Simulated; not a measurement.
# Emission and its phonon sideband

A model of a colour centre with displaced harmonic modes; the modes are chosen for illustration and stand for no material. The left panel shows one vibration and how strongly an electronic transition excites it, the right one the spectrum that follows at 77 K. The transition without any vibration lies at 4.057 eV (dashed).

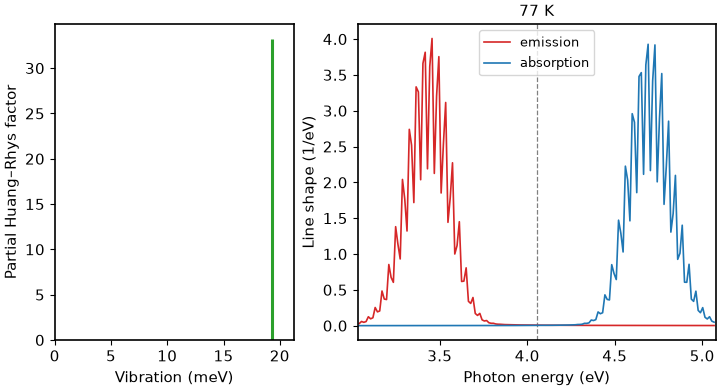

The Huang–Rhys factor is 33.20, the mean number of quanta that the transition leaves behind at low temperature, and the relaxation energy 0.64 eV. At absolute zero the zero-phonon line has a share exp(−33.20) = 3.8 × 10⁻¹⁵ of the line shape, before the factor of the photon energy that emission and absorption add, so the spectrum is all sideband. Emission peaks at 3.456 eV and absorption at 4.691 eV, on either side of the zero-phonon line.

Unless a measurement is named, the values are calculated.

The run (sum-sidebands (post-processing)) took 1.2 s on 1 thread of Arm Neoverse N1, shared host.
